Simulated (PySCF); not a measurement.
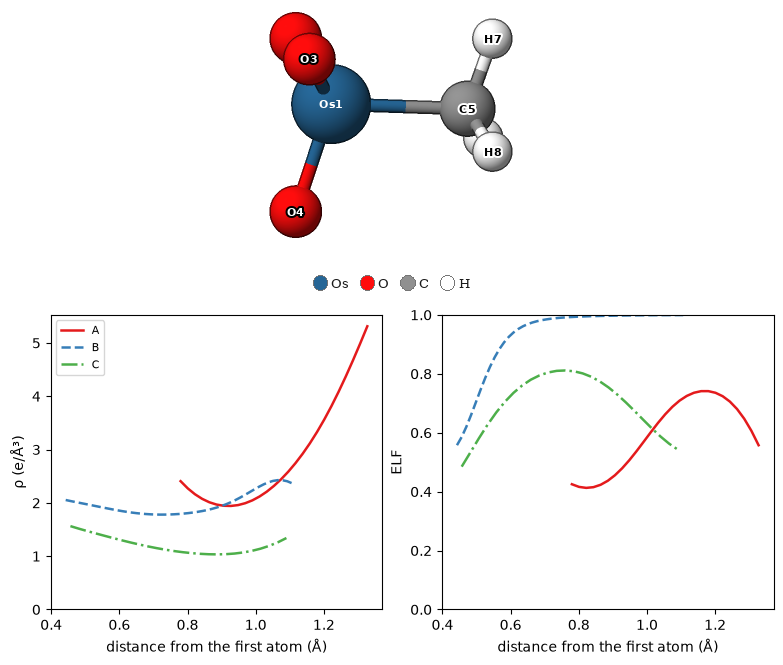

CH3O3Os (charge +1). Electron density and ELF along straight lines between neighbouring atoms. The curves leave out the atomic cores. The structure is drawn too.

Core potentials replace the inner electrons of Os.

Method: RKS r2SCAN, Os def2-SVP with ECP60, O def2-SVP, C def2-SVP, H def2-SVP; non-relativistic Hamiltonian with scalar-relativistic core potentials where named; density fitting (PySCF).

```json
{"atom": "Os", "x (Å)": "0.0000", "y (Å)": "0.0044", "z (Å)": "-0.2698"}
{"atom": "O", "x (Å)": "1.4042", "y (Å)": "0.2181", "z (Å)": "-1.1774"}
{"atom": "O", "x (Å)": "0.0000", "y (Å)": "0.9027", "z (Å)": "1.1568"}
{"atom": "O", "x (Å)": "-1.4042", "y (Å)": "0.2181", "z (Å)": "-1.1774"}
{"atom": "C", "x (Å)": "0.0000", "y (Å)": "-1.9423", "z (Å)": "0.2987"}
{"atom": "H", "x (Å)": "0.0000", "y (Å)": "-2.5510", "z (Å)": "-0.6250"}
{"atom": "H", "x (Å)": "0.9157", "y (Å)": "-2.1076", "z (Å)": "0.8970"}
{"atom": "H", "x (Å)": "-0.9157", "y (Å)": "-2.1076", "z (Å)": "0.8970"}
```

Question: Which curve belongs to which contact (C–H, C–Os and Os–O)? The first atom named is at distance zero.

Answer: Curve A: Os–O (1.69 Å): the density is about 2.1 e/Å³ at the midpoint; the ELF peaks at about 0.75 in the valence shell of O, 0.5 Å from its nucleus, and drops to about 0.40 between the two atoms. Curve B: C–H (1.11 Å): the density is about 1.9 e/Å³ at the midpoint; the ELF climbs to about 1 towards the hydrogen, as it does in any bond to H; an ordinary covalent bond to hydrogen. Curve C: C–Os (2.03 Å): the density is about 1.1 e/Å³ at the midpoint; the ELF peaks at about 0.80 in the valence shell of C, 0.8 Å from its nucleus, and is about 0.60 at the midpoint.

The PySCF run behind this (8 atoms in its input) needed 31 s of wall time on 2 threads of Arm Neoverse V2. The host was shared, so the time is rough.
